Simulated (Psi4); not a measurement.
# SiHF: single-point calculation

System: SiHF, SMILES F[SiH].
Method: B3LYP/6-31G*, RKS (Psi4 1.11).

The geometry comes from this level: PBE0-D4/def2-TZVP.

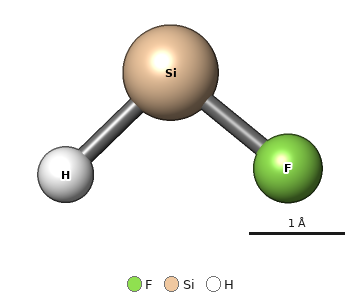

Fig. 1: The input geometry (ball-and-stick view, seen on its broad side).

**Input (fhsi.inp)**
```
memory 1600 MB

molecule {
  0 1
  F     -1.090200     0.024400    -0.602300
  Si     0.186800     0.629400     0.173800
  H      0.892400    -0.718600     0.415300
  symmetry c1
}

set basis 6-31G*
set puream true
set scf_type pk
set dft_radial_points 99
set dft_spherical_points 590

result, w = energy("b3lyp", return_wfn=True)
```

Run as:
```bash
psi4 fhsi.inp fhsi.out -n 1
```

**Log**
```
Psi4 1.11 release

   => Loading Basis Set <=

    Name: 6-31G*
    Role: ORBITAL
    Keyword: BASIS

         ---------------------------------------------------------
                                   SCF
                              RKS Reference
                        1 Threads,   1525 MiB Core
         ---------------------------------------------------------

  ==> Geometry <==

    Molecular point group: c1
    Full point group: Cs

    Geometry (in Angstrom), charge = 0, multiplicity = 1:

       Center              X                  Y                   Z               Mass
    ------------   -----------------  -----------------  -----------------  -----------------
         F           -0.917392321951    -0.338738130443    -0.000000000000    18.998403162730
         SI           0.575788968472     0.269122745029     0.000000000000    27.976926534650
         H            1.309933250498    -1.085251569246     0.000000000000     1.007825032230

  Running in c1 symmetry.

  Rotational constants: A =      7.46574  B =      0.55951  C =      0.52051 [cm^-1]
  Rotational constants: A = 223817.26875  B =  16773.80353  C =  15604.34832 [MHz]
  Nuclear repulsion =   48.194575348987868

  Charge       = 0
  Multiplicity = 1
  Electrons    = 24
  Nalpha       = 12
  Nbeta        = 12

  ==> Algorithm <==

  SCF Algorithm Type is PK.
  DIIS enabled.
  MOM disabled.
  Fractional occupation disabled.
  Guess Type is SAD.
  Energy threshold   = 1.00e-06
  Density threshold  = 1.00e-06
  Integral threshold = 1.00e-12

  ==> Primary Basis <==

  Basis Set: 6-31G*
    Blend: 6-31G*
    Number of shells: 16
    Number of basis functions: 34
    Number of Cartesian functions: 36
    Spherical Harmonics?: true
    Max angular momentum: 2

  ==> DFT Potential <==

   => LibXC <=

    Version 7.1.2

   => Composite Functional: B3LYP <=

    B3LYP Hyb-GGA Exchange-Correlation Functional

    Deriv               =              1
    GGA                 =           TRUE
    Meta                =          FALSE

    Exchange Hybrid     =           TRUE
    MP2 Hybrid          =          FALSE

   => Exchange Functionals <=

    0.0800   Slater exchange
    0.7200         Becke 88

   => Exact (HF) Exchange <=

    0.2000               HF

   => Correlation Functionals <=

    0.1900   Vosko, Wilk & Nusair (VWN5_RPA)
    0.8100   Lee, Yang & Parr

   => LibXC Density Thresholds  <==

    XC_HYB_GGA_XC_B3LYP:  1.00E-15

   => Molecular Quadrature <=

    Radial Scheme          =       TREUTLER
    Pruning Scheme         =           NONE
    Nuclear Scheme         =       TREUTLER

    Blocking Scheme        =         OCTREE
    BS radius alpha        =              1
    Pruning alpha          =              1
    Radial Points          =             99
    Spherical Points       =            590
    Total Points           =         168321
    Total Blocks           =           1304
    Max Points             =            256
    Max Functions          =             34
    Weights Tolerance      =       1.00E-15

  ==> Integral Setup <==

  Using in-core PK algorithm.
   Calculation information:
      Number of atoms:                   3
      Number of AO shells:              16
      Number of primitives:             46
      Number of atomic orbitals:        36
      Number of basis functions:        34

      Integral cutoff                 1.00e-12
      Number of threads:                 1

  Performing in-core PK
  Using 354620 doubles for integral storage.
  We computed 9180 shell quartets total.
  Whereas there are 9316 unique shell quartets.

  ==> DiskJK: Disk-Based J/K Matrices <==

    J tasked:                  Yes
    K tasked:                  Yes
    wK tasked:                  No
    Memory [MiB]:              991
    Schwarz Cutoff:          1E-12

  Cached 100.0% of DFT collocation blocks in 0.149 [GiB].

  Minimum eigenvalue in the overlap matrix is 4.5092927102E-02.
  Reciprocal condition number of the overlap matrix is 1.4139826117E-02.
    Using symmetric orthogonalization.

  ==> Pre-Iterations <==

  SCF Guess: Superposition of Atomic Densities via on-the-fly atomic UHF (no occupation information).

   -------------------------
    Irrep   Nso     Nmo
   -------------------------
     A         34      34
   -------------------------
    Total      34      34
   -------------------------

  ==> Iterations <==

                        Total Energy        Delta E     RMS |[F,P]|

   @RKS iter SAD:  -389.46281383090331   -3.89463e+02   0.00000e+00
   @RKS iter   1:  -389.87317375936755   -4.10360e-01   1.09533e-02 DIIS/ADIIS
   @RKS iter   2:  -389.77440589849346    9.87679e-02   1.96528e-02 DIIS/ADIIS
   @RKS iter   3:  -389.92142615788657   -1.47020e-01   9.01559e-04 DIIS/ADIIS
   @RKS iter   4:  -389.92211202688344   -6.85869e-04   1.88453e-04 DIIS/ADIIS
   @RKS iter   5:  -389.92213211278903   -2.00859e-05   2.34424e-05 DIIS
   @RKS iter   6:  -389.92213236947060   -2.56682e-07   1.44087e-06 DIIS
   @RKS iter   7:  -389.92213237114220   -1.67159e-09   4.27992e-07 DIIS
  Energy and wave function converged.

  ==> Post-Iterations <==

   Electrons on quadrature grid:
      Ntotal   =   23.9999999745 ; deviation = -2.553e-08

    Orbital Energies [Eh]
    ---------------------

    Doubly Occupied:

       1A    -66.169781     2A    -24.686867     3A     -5.323527
       4A     -3.685518     5A     -3.681153     6A     -3.675844
       7A     -1.180536     8A     -0.536965     9A     -0.441343
      10A     -0.433659    11A     -0.398769    12A     -0.242930

    Virtual:

      13A     -0.097514    14A      0.006787    15A      0.097388
      16A      0.173906    17A      0.235492    18A      0.238694
      19A      0.326200    20A      0.567169    21A      0.594329
      22A      0.598612    23A      0.652516    24A      0.823961
      25A      1.033380    26A      1.258948    27A      1.277741
      28A      1.311250    29A      1.739623    30A      1.831898
      31A      1.838349    32A      1.988004    33A      2.004583
      34A      2.760039

    Final Occupation by Irrep:
              A
    DOCC [    12 ]
    NA   [    12 ]
    NB   [    12 ]

  @RKS Final Energy:  -389.92213237114220

   => Energetics <=

    Nuclear Repulsion Energy =             48.1945753489878683
    One-Electron Energy =                -637.0215461173139602
    Two-Electron Energy =                 224.5269682982342658
    DFT Exchange-Correlation Energy =     -25.6221299010503429
    Empirical Dispersion Energy =           0.0000000000000000
    VV10 Nonlocal Energy =                  0.0000000000000000
    Total Energy =                       -389.9221323711421974

Computation Completed

Properties will be evaluated at   0.000000,   0.000000,   0.000000 [a0]

Properties computed using the SCF density matrix

 Multipole Moments:

 ------------------------------------------------------------------------------------
     Multipole            Electronic (a.u.)      Nuclear  (a.u.)        Total (a.u.)
 ------------------------------------------------------------------------------------

 L = 1.  Multiply by 2.5417464519 to convert [e a0] to [Debye]
 Dipole X            :         -1.7795617            2.1060013            0.3264397
 Dipole Y            :          0.7345664           -0.6919729            0.0425934
 Dipole Z            :          0.0000000            0.0000000            0.0000000
 Magnitude           :                                                    0.3292067

 ------------------------------------------------------------------------------------

	total time  =          4 seconds =       0.07 minutes

    Psi4 run time: 0:00:03.62
```

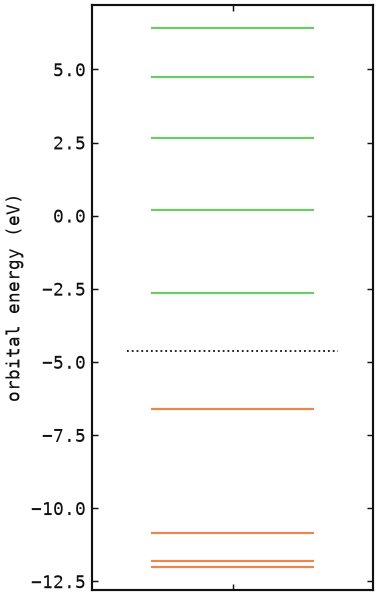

Fig. 2: Orbital energies near the frontier; the dotted line parts filled from empty levels, and levels within 0.02 eV of each other stand side by side. Highest filled −6.61 eV, lowest empty −2.65 eV, 3.96 eV apart.

**Results in brief**

```csv
quantity,value
outcome,converged
total energy,−389.922132 hartree
basis functions,34
HOMO,−6.61 eV
LUMO,−2.65 eV
dipole moment,0.84 D
hardware,"1 thread of Intel Xeon @ 2.90GHz (Ice Lake), 12 GiB of memory available, shared host"
wall time,5.7 s
peak memory,0.37 GiB
```
